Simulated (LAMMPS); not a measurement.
# Quenching a melt: Na₂Ca₂Mg₆Al₆Fe₂Si₁₅O₅₀ glass

83 atoms are held at 3000 K as a melt and then, over the shaded 270 ps, cooled to 300 K at 10 K/ps at fixed volume, with Guillot and Sator's pair potential (2007) with the boron terms of Wang and co-workers (2018) in LAMMPS; after 10 ps more at zero pressure the cell has 2.81 g/cm³. Dots are single snapshots, and so few atoms make the temperature jump about.

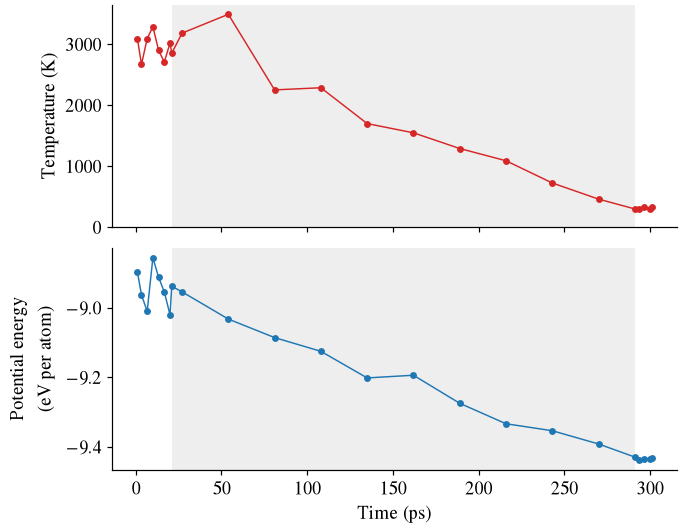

From the melt to the end the potential energy falls by 0.49 eV per atom. Atoms that swing about fixed places lose 3/2 k_B of it for each kelvin, 0.34 eV from the mean 2972 K of the melt to 319 K; the other 0.15 eV goes with the change of structure, and with the wider swings of a melt. 10 K/ps is 1 × 10¹³ K/s, many orders of magnitude faster than glass is made in practice.

Unless a measurement is named, the values are calculated.

Measured cost: 1.7 min on 1 thread of Intel Xeon 6975P-C (Granite Rapids), shared host (LAMMPS, preparing the cell, Na2Ca2Mg6Al6Fe2Si15O50, 83 atoms).
